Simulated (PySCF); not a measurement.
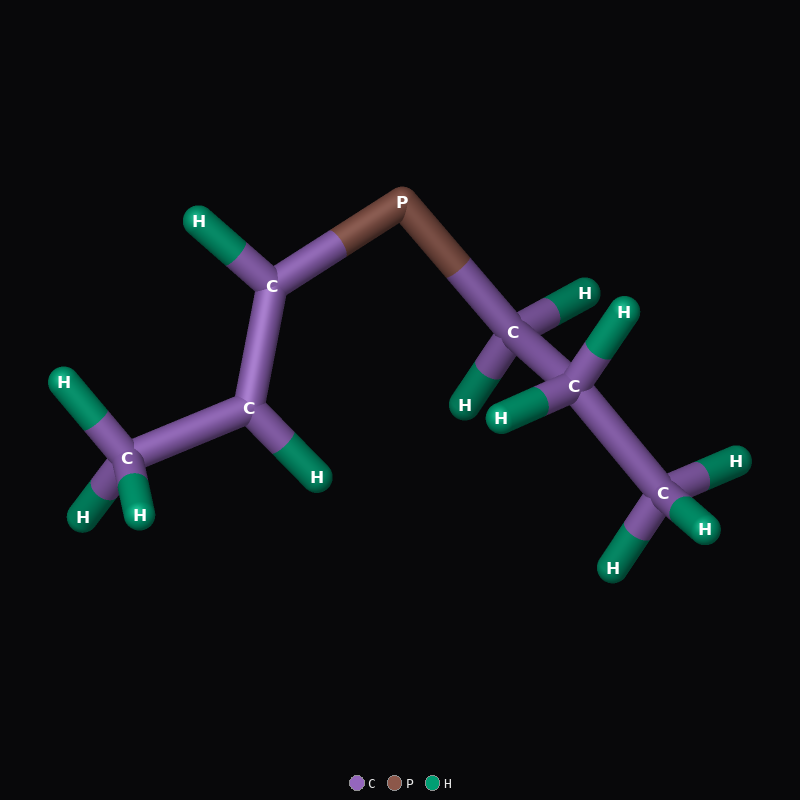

The species has charge −1 and is a spin singlet. The geometry was computed by an optimisation with GFN2-xTB. No frequency run is at hand to confirm it as a minimum. Properties computed with CAM-B3LYP/def2-SVPD, gas phase (PySCF 2.14.0).

### What is the HOMO energy (Kohn–Sham orbital)?

−0.29 eV.

### Estimate the mean static polarisability.

125.1 bohr³.

The geometry is semi-empirical. Around P such bond lengths and angles can be off by a tenth of an ångström or more and by several degrees, and values that hang on the shape move with them.

Timing: the TDDFT CAM-B3LYP/def2-SVPD run behind this (19 atoms in its input) took 2.3 min of wall time on one thread (processor not recorded).
